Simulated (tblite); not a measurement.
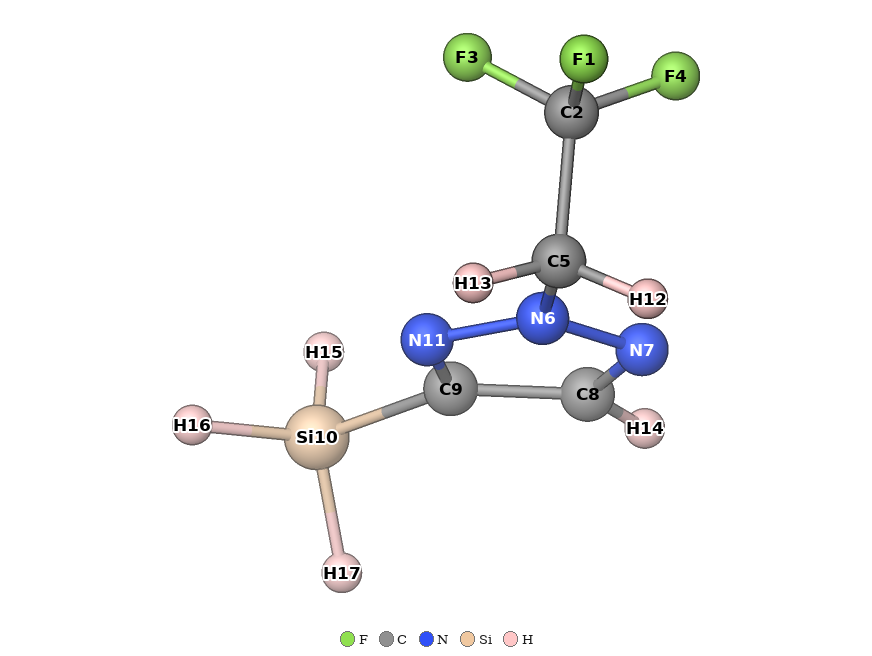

Distant atoms are faded towards the background colour. The geometry was computed by an optimisation with GFN2-xTB. A GFN2-xTB frequency run at this geometry shows a minimum.

> What is the conformation of the ring N6–N7–C8–C9–N11?

It is planar. The Cremer–Pople amplitude Q is 0.00 Å.

> Give the torsion angles round the ring, beginning with the bond from its second to its third atom.

0°, 0°, 0°, 0°, 0°.
